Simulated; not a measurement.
# Layer-resolved density of states of 1T-HfO₂ monolayer

The density of states of 1T-HfO₂ monolayer, projected onto the atoms of each layer (PBE-D3(BJ), 18 × 18 k-points in the plane). Symbols along the top name the layers, the dashed line is the valence edge. The brightest or darkest 1 % of values share one colour.

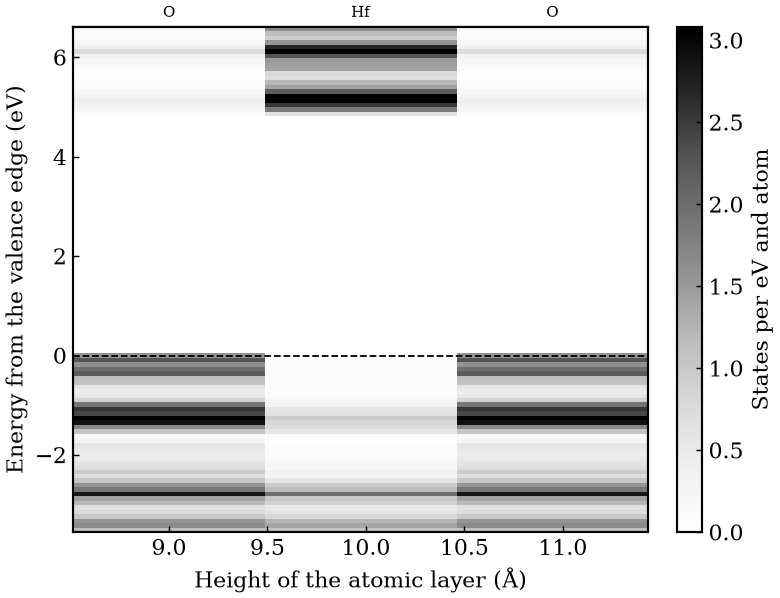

On this mesh of k-points the gap is 4.84 eV, and no layer has states in it. In the top 1 eV of the valence band the O layers at 9.0 and 10.9 Å have the most states per atom (1.35 per eV), in the lowest 1 eV of the conduction band the Hf layer at 10.0 Å (2.01). Only some of the empty bands were computed, so the map stops below the last of them and may lack states near its top. Spin–orbit coupling is left out. The sheet is a model: the run doesn't tell whether it can be made.

Cost of the run (SCF, bands and DOS, PBE-D3(BJ), HfO2, 3 atoms, k-mesh 18×18×1, cutoff 420 eV): 14 s of wall time on 2 threads of Arm Neoverse V1, shared host.
